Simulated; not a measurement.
CH3NOSe: several calculations on one system

## 1. Relaxation

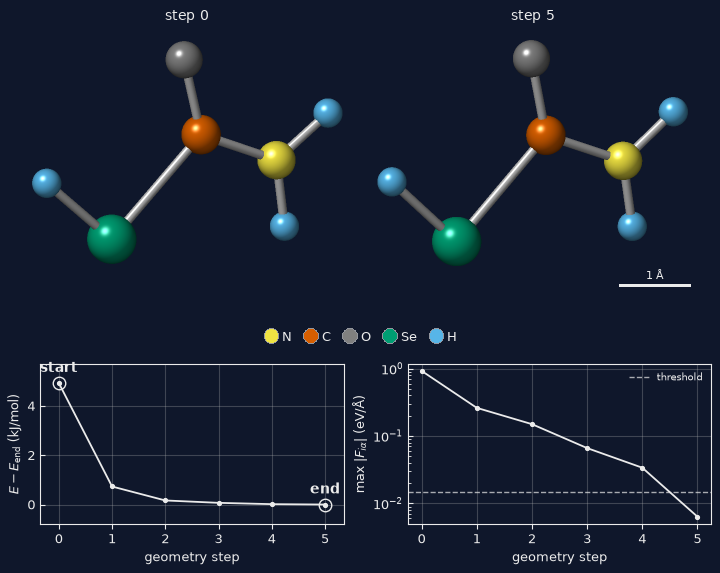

First and last geometry of a relaxation of CH₃NOSe, with the history of the run. Style: ball-and-stick. Shown at a tilt.

The run was meant to prepare an end point of a later path (torsion) calculation, from a guessed geometry; whether the relaxed structure still is that end point isn't judged here.

All numbers below come from RKS B3LYP-D4/def2-SVP.

Input file:
```yaml
crystal:
  periodic: [false, false, false]
  atoms:
    - { symbol: "N", position_ang: [-0.72818, 0.66924, 0.62557] }
    - { symbol: C, position_ang: [0.25028, -0.1562, 0.24443] }
    - { symbol: O, position_ang: [1.07534, -0.68135, 0.92712] }
    - { symbol: Se, position_ang: [0.22214, -0.47599, -1.70118] }
    - { symbol: H, position_ang: [-1.36163, 1.07762, -0.04222] }
    - { symbol: H, position_ang: [-0.80929, 0.92612, 1.59697] }
    - { symbol: H, position_ang: [1.35135, -1.35945, -1.65069] }
basis:
  gaussian: { orbitals: def2-SVP }
hamiltonian:
  xc: b3lyp
  dispersion: d4
relax:
  f_tol: 0.015
  max_steps: 40
output:
  orbitals: {}
```

Command:
```bash
dft run input.yaml --threads 1 --pin off --max-ram 2048MiB --backend cpu --events-out ev --progress --plain --runs-dir out
```

Question: Read the history and describe the run.

Answer: It converged. Over 5 geometry steps the energy falls by 4.93 kJ/mol. The largest force component goes from 0.93 to 0.0064 eV/Å. The largest move after the best rigid fit is that of Se4, 0.036 Å. Largest moves by element: Se 0.036 Å, H 0.033 Å, O 0.025 Å, C 0.020 Å, N 0.015 Å. Among the contacts that change: Se4–H7 1.435 → 1.471 Å, N1–C2 1.336 → 1.357 Å, C2–Se4 1.972 → 1.988 Å, C2–O3 1.193 → 1.202 Å. Among the angles between lasting bonds that change: O3–C2–Se4 120.2° → 122.9°, N1–C2–O3 128.0° → 125.5°, C2–Se4–H7 93.1° → 90.9°.

## 2. Relaxation

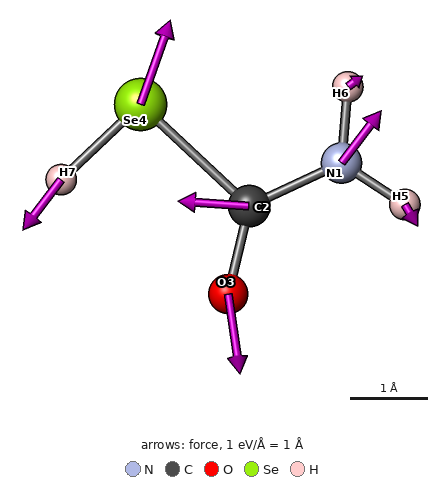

Starting geometry of CH₃NOSe with the computed forces as purple arrows. Style: ball-and-stick. Shown face on.

The run was meant to prepare an end point of a later path (torsion) calculation, from a guessed geometry; whether the relaxed structure still is that end point isn't judged here.

Method: RKS B3LYP-D4/def2-SVP. Settings: no spin polarisation; force threshold 0.015 eV/Å; at most 40 steps.

Question: What follows when this structure is relaxed?

Answer: It isn't relaxed: the largest force vector, on Se4, is 1.19 eV/Å. The final displacements follow the starting forces only in part (cosine between the two patterns 0.50). The energy falls by 5.74 kJ/mol in 5 geometry steps. The largest force component goes from 1.1 to 0.013 eV/Å. The atom that moves furthest after the best rigid fit is H6 (0.061 Å). Largest moves by element: H 0.061 Å, Se 0.038 Å, O 0.030 Å, C 0.023 Å, N 0.023 Å. Some distances before and after: Se4–H7 1.435 → 1.471 Å, N1–C2 1.336 → 1.357 Å, C2–Se4 1.972 → 1.988 Å, C2–O3 1.193 → 1.202 Å. Among the angles between lasting bonds that change: C2–N1–H5 121.5° → 118.0°, C2–N1–H6 119.4° → 122.7°, O3–C2–Se4 120.2° → 122.8°.

## 3. Path

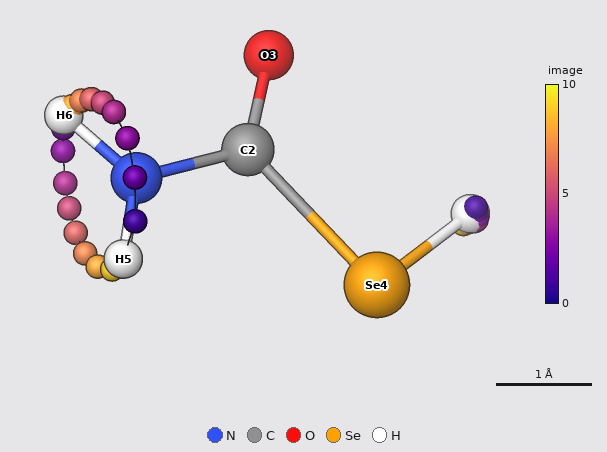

A nudged-elastic-band calculation for CH3NOSe. Images are numbered from 0 (start) to 10 (end). The start is drawn whole; smaller spheres mark the moving atoms (H) in the later images, joined by lines and coloured by the number of the image. A ball-and-stick model, seen from a free direction.

The calculation used RKS B3LYP-D4/def2-SVP. Settings: 9 movable images; climbing image; force threshold 0.03 eV/Å; iteration limit 29; starting path through a guess of the saddle point.

### Describe the path and its energy.

The motion is a rotation about the C–N bond by about 180°. No bond forms or breaks between the ends. Among the angles between lasting bonds that change up to the highest image: C–N–H 122.7° → 107.5°, H–N–H 119.3° → 105.0°. The barrier is about 13.7 kcal/mol in both directions, with image 4 at the top; the ends have the same energy. The band converged in 16 iterations. The largest component of the band force went from 36 to 0.03 eV/Å. The climbing image converged on the top of the path. Its vibrational analysis gives one imaginary mode (419i cm⁻¹), as a transition state must have.

Wall time of the runs: B3LYP-D4/def2-SVP relaxation (2 runs, 7 atoms), 27 s each; B3LYP-D4/def2-SVP vibrational analysis, 1.7 min; B3LYP-D4/def2-SVP path search (7 atoms), 8.4 min. They ran on one thread of Arm Neoverse V2. This isn't a like-for-like benchmark. The hosts were shared, so the times are rough. The program was a development build.
